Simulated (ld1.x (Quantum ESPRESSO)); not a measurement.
Pseudopotential generation, with input and output: I

Iodine (I, Z = 53), core [Kr] 4d10, reference valence 5s2 5p5, valence charge 7. Level asked for: PAW potential, Wu–Cohen, scalar-relativistic, made with ld1.x (Quantum ESPRESSO) 7.5.

## The input
```
 &input
   title='I', zed=53., rel=1, dft='WC', iswitch=3,
   config='[Kr] 4d10 5s2 5p5 5d-2',
   nld=3, rlderiv=2.70, eminld=-3.0, emaxld=5.0, deld=0.02
 /
 &inputp
   pseudotype=3, lpaw=.true., tm=.true., lloc=-1, rcloc=1.90,
   nlcc=.true., new_core_ps=.true., rcore=0.95,
   which_augfun='BESSEL', rmatch_augfun=1.20,
   file_pseudopw='I.UPF', file_wfcaegen='ae.wfc', file_wfcncgen='nc.wfc', file_beta='beta', file_chi='chi', file_wfcusgen='us.wfc'
 /
6
5S  1  0   2.00   0.00  1.20  1.35  0.0
5S  1  0   0.00   0.25  1.20  1.35  0.0
5P  2  1   5.00   0.00  1.85  2.50  0.0
5P  2  1   0.00   1.30  1.85  2.50  0.0
5D  3  2  -2.00  -0.05  2.30  2.50  0.0
5D  3  2  -2.00   2.25  2.30  2.50  0.0
 &test
   configts(1)='5s2 5p5'
 /
```

Command:
```bash
ld1.x < I.in > I.out
```

## The program's output
```
     Program LD1 v.7.5
     --------------------------- All-electron run ----------------------------

     I
     scalar relativistic calculation

     atomic number is 53.00
     dft =WC   lsd =0 sic =0 latt =0  beta=0.20 tr2=1.0E-14
     Exchange-correlation= WC
                           (   1   4  11   4   0   0   0)
     mesh =1247 r(mesh) =  99.95380 a.u. xmin = -7.00 dx = 0.01250
     1 Ry =  13.60569312 eV, c = 137.03599908

     n l     nl                  e(Ry)          e(Ha)          e(eV)
     1 0     1S 1( 2.00)     -2424.0520     -1212.0260    -32980.9083
     2 0     2S 1( 2.00)      -374.5166      -187.2583     -5095.5574
     2 1     2P 1( 6.00)      -336.2005      -168.1003     -4574.2413
     3 0     3S 1( 2.00)       -75.5740       -37.7870     -1028.2372
     3 1     3P 1( 6.00)       -63.1564       -31.5782      -859.2869
     4 0     4S 1( 2.00)       -13.2594        -6.6297      -180.4027
     4 1     4P 1( 6.00)        -9.3660        -4.6830      -127.4304
     3 2     3D 1(10.00)       -44.5387       -22.2694      -605.9802
     4 2     4D 1(10.00)        -3.6904        -1.8452       -50.2098
     5 0     5S 1( 2.00)        -1.2829        -0.6415       -17.4552
     5 1     5P 1( 5.00)        -0.5216        -0.2608        -7.0964

     final scf error:  2.0E-15 reached in  26 iterations

     Etot =  -14231.221826 Ry,   -7115.610913 Ha, -193625.636935 eV

     Ekin =   14937.950878 Ry,    7468.975439 Ha,  203241.175539 eV
     Encl =  -34437.089694 Ry,  -17218.544847 Ha, -468540.474425 eV
     Eh   =    5628.354416 Ry,    2814.177208 Ha,   76577.662966 eV
     Exc  =    -360.437426 Ry,    -180.218713 Ha,   -4904.001014 eV

     normalization and overlap integrals

     s(1S/1S) =  1.000000  <r> =   0.0272  <r2> =    0.0010  r(max) =   0.0175
     s(2S/2S) =  1.000000  <r> =   0.1172  <r2> =    0.0162  r(max) =   0.0995
     s(2P/2P) =  1.000000  <r> =   0.1025  <r2> =    0.0128  r(max) =   0.0794
     s(3S/3S) =  1.000000  <r> =   0.3142  <r2> =    0.1128  r(max) =   0.2843
     s(3P/3P) =  1.000000  <r> =   0.3122  <r2> =    0.1130  r(max) =   0.2807
     s(4S/4S) =  1.000000  <r> =   0.7399  <r2> =    0.6186  r(max) =   0.6820
     s(4P/4P) =  1.000000  <r> =   0.7920  <r2> =    0.7150  r(max) =   0.7169
     s(3D/3D) =  1.000000  <r> =   0.2887  <r2> =    0.0986  r(max) =   0.2327
     s(4D/4D) =  1.000000  <r> =   0.9218  <r2> =    0.9958  r(max) =   0.7825
     s(5S/5S) =  1.000000  <r> =   1.9628  <r2> =    4.3702  r(max) =   1.6984
     s(5P/5P) =  1.000000  <r> =   2.4669  <r2> =    7.0377  r(max) =   2.0233

     ------------------------ End of All-electron run ------------------------

     --------------------- Generating PAW atomic setup --------------------

      Generating local potential from pseudized AE potential:
      Matching radius rcloc =   1.9000

      Local pseudo, rcloc= 1.877 Estimated cut-off energy=     7.10 Ry

      Computing core charge for nlcc:

       r > 0.96 : true rho core
      Core charge pseudized with two Bessel functions
      Integrated core pseudo-charge :  25.57
      Wfc-us  5S rcutus= 1.356  Estimated cut-off energy=    63.89 Ry
      Wfc-us  5S rcutus= 1.356  Estimated cut-off energy=    22.43 Ry
      Wfc-us  5P rcutus= 2.471  Estimated cut-off energy=    12.77 Ry
      Wfc-us  5P rcutus= 2.471  Estimated cut-off energy=    19.95 Ry
      Wfc-us  5D rcutus= 2.471  Estimated cut-off energy=    17.09 Ry
      Wfc-us  5D rcutus= 2.471  Estimated cut-off energy=    21.22 Ry

     Required augmentation: BESSEL   radius:    1.200000
     Suggested rho cutoff for augmentation:  67.60 Ry

 %%%%%%%%%%%%%%%%%%%%%%%%%%%%%%%%%%%%%%%%%%%%%%%%%%%%%%%%%%%%%%%%%%%%%%%%%%%%%%
     Error in routine new_paw_hamiltonian (1):
     negative rho
 %%%%%%%%%%%%%%%%%%%%%%%%%%%%%%%%%%%%%%%%%%%%%%%%%%%%%%%%%%%%%%%%%%%%%%%%%%%%%%

     stopping ...
```

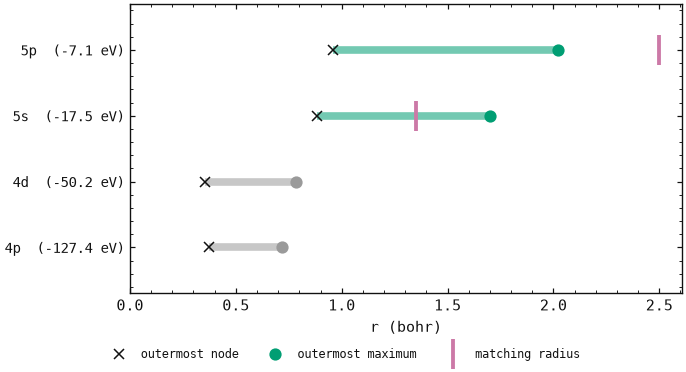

Figure 1. Outer shells of the all-electron reference atom: each bar runs from the outermost node (or the nucleus) to the outermost maximum of u(r); the tick is the radius chosen for the pseudo-wave. Shells without a tick have no pseudo-wave of their own. Levels, nodes and maxima are from ld1.x, scalar-relativistic.

- Radii against the shells: 5s: 1.35 bohr, between node and maximum; 5p: 2.50 bohr, outside the maximum.

## Outcome

```
quantity                      value
 outcome        ended with an error
hardware  1 CPU thread, shared host
```

## What went wrong

The generator stopped with the message “new_paw_hamiltonian: negative rho”. In words: the spherical valence density built from the smooth waves and the augmentation charge turned negative at some radius.

Cost: the calculation behind this lasted 0.13 s of wall time on one thread (processor not recorded).
